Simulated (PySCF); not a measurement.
## C$_{6}$H$_{11}$NS: NMR shielding calculation

The run: NMR shielding calculation of C$_{6}$H$_{11}$NS. Method and program: GIAO BHandHLYP/pcSseg-1 NMR shielding, non-relativistic, gas phase (PySCF 2.14.0).

The geometry comes from this level: GFN2-xTB. Figures and captions count atoms from 1; the log counts them from 0 in places.

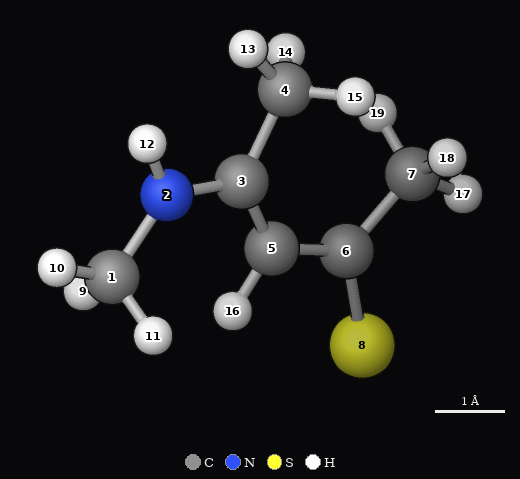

Figure 1. The structure (ball-and-stick view, seen at a tilt; atoms are numbered from 1 in the order of the input).

## Results in brief

- outcome: converged
- total energy: −687.929940 hartree
- HOMO: −6.44 eV
- LUMO: −0.47 eV
- dipole moment: 7.43 D
- isotropic shielding, C: −62.7 to 161.6 ppm
- isotropic shielding, N: 165.8 ppm
- isotropic shielding, S: −273.8 ppm
- isotropic shielding, H: 25.2 to 30.7 ppm
- hardware: 1 CPU thread, shared host
- wall time: 31 s
- peak memory: 0.89 GiB

## The input
```
{"job": {"kind": "nmr", "xc": "BHandHLYP", "basis": "pcSseg-1", "pop": false}, "charge": 0, "multiplicity": 1}
C     -1.996518    -1.375495    -1.322704
N     -1.778183    -0.246581    -0.456011
C     -0.580582     0.133066     0.054449
C     -0.644433     1.347788     0.928529
C      0.554687    -0.571810    -0.238440
C      1.896467    -0.381958     0.162198
C      2.359773     0.720180     1.060918
S      3.031841    -1.450984    -0.400293
H     -1.424172    -1.275527    -2.248634
H     -3.053488    -1.429934    -1.570517
H     -1.702682    -2.308042    -0.833840
H     -2.584139     0.303949    -0.212421
H     -1.665070     1.720351     0.998597
H     -0.019119     2.142737     0.529126
H     -0.296905     1.117937     1.932956
H      0.437918    -1.427915    -0.887144
H      3.433879     0.632896     1.206983
H      1.872806     0.663057     2.033423
H      2.148115     1.695535     0.624947
```

The first line tells a small driver script what to run in PySCF; the rest is the geometry in Å.

Launched with:
```bash
OMP_NUM_THREADS=1 python <driver script> task.json out
```

## Log
```
coarse grid: 16024 points
cycle   1  E = -687.7946088935  dE =  1.340e+00  |g| = 4.864e-01  |ddm| = 3.999e+00
cycle   2  E = -687.7652655904  dE =  2.934e-02  |g| = 6.375e-01  |ddm| = 1.725e+00
cycle   3  E = -687.8848428055  dE = -1.196e-01  |g| = 9.683e-02  |ddm| = 1.064e+00
cycle   4  E = -687.8872816955  dE = -2.439e-03  |g| = 3.964e-02  |ddm| = 1.419e-01
cycle   5  E = -687.8877319779  dE = -4.503e-04  |g| = 9.478e-03  |ddm| = 7.086e-02
cycle   6  E = -687.8877577887  dE = -2.581e-05  |g| = 5.457e-03  |ddm| = 1.861e-02
cycle   7  E = -687.8877672428  dE = -9.454e-06  |g| = 1.751e-03  |ddm| = 8.985e-03
final grid: 149080 points
cycle   8  E = -687.9299349391  dE = -3.011e-05  |g| = 4.491e-03  |ddm| = 3.132e-02
cycle   9  E = -687.9299345665  dE =  3.726e-07  |g| = 4.775e-03  |ddm| = 8.776e-03
cycle  10  E = -687.9299401792  dE = -5.613e-06  |g| = 6.904e-04  |ddm| = 5.330e-03
cycle  11  E = -687.9299403033  dE = -1.241e-07  |g| = 1.997e-04  |ddm| = 9.446e-04
cycle  12  E = -687.9299403153  dE = -1.203e-08  |g| = 4.808e-05  |ddm| = 3.413e-04
cycle  13  E = -687.9299403161  dE = -7.499e-10  |g| = 2.035e-05  |ddm| = 9.586e-05
```

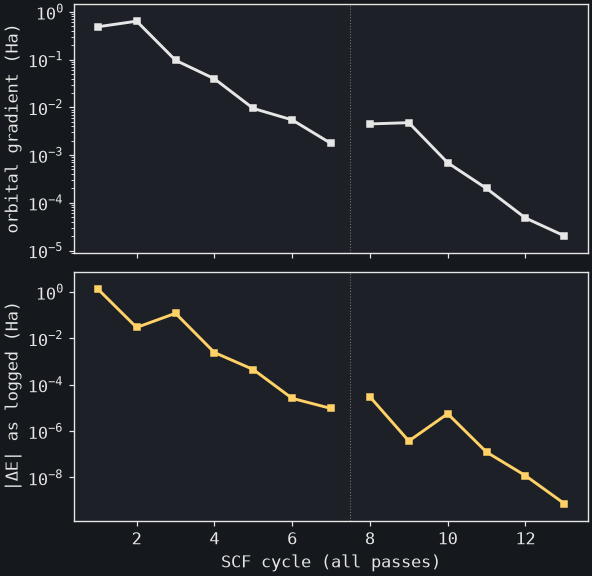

Figure 2. Convergence of the self-consistent field: orbital gradient and size of the energy change against the SCF cycle. The dotted line marks the change from a coarse to the final integration grid. The first 7 cycles use a coarse grid, the final grid takes over at cycle 8, and the field converges after 13 cycles in all.

```
converged SCF energy = -687.9299403161

GIAO shielding tensors (ppm)
atom      isotropic    diamagn.    paramagn.     s11        s22        s33       span
  0 C      154.894     242.937     -88.044    132.902    149.323    182.456     49.554
  1 N      165.816     328.693    -162.876    121.839    155.803    219.806     97.967
  2 C       29.491     257.331    -227.840    -57.245      5.546    140.172    197.417
  3 C      161.573     249.352     -87.779    145.978    157.978    180.762     34.784
  4 C       69.439     257.192    -187.753     -8.007     83.382    132.943    140.951
  5 C      -62.701     255.744    -318.444   -236.013   -105.159    153.070    389.083
  6 C      148.270     247.741     -99.471    128.159    141.269    175.383     47.224
  7 S     -273.831    1056.745   -1330.576   -980.067   -233.693    392.267   1372.334
  8 H       28.907      29.483      -0.577     25.139     26.514     35.067      9.928
  9 H       29.142      27.428       1.715     24.478     27.525     35.424     10.946
 10 H       28.908      29.350      -0.442     25.141     26.509     35.076      9.935
 11 H       28.610      35.939      -7.330     19.818     30.702     35.309     15.491
 12 H       30.724      31.329      -0.605     26.055     30.788     35.329      9.275
 13 H       29.122      31.121      -1.999     24.822     28.458     34.087      9.265
 14 H       29.124      30.983      -1.859     24.832     28.449     34.093      9.261
 15 H       25.202      35.812     -10.610     20.187     22.595     32.824     12.638
 16 H       28.518      28.811      -0.292     23.901     29.358     32.297      8.396
 17 H       29.282      30.408      -1.126     25.115     30.206     32.524      7.409
 18 H       29.280      30.509      -1.229     25.108     30.215     32.516      7.408
```

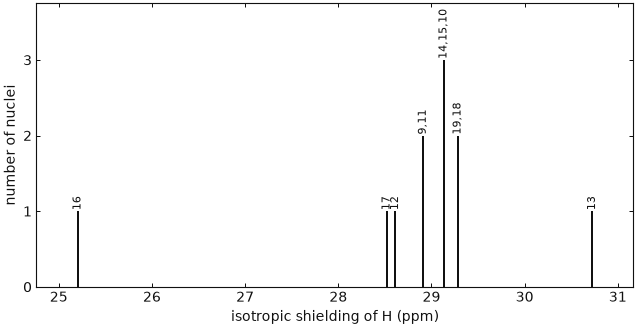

Figure 3. Isotropic shieldings of the hydrogen nuclei in this fixed geometry, labelled by atom number; shielding grows to the right, so chemical shift grows to the left. The least shielded is H16 (25.2 ppm), the most shielded H13 (30.7 ppm).

Hardware used: one thread of Arm Neoverse V1. The machine was shared with other jobs.
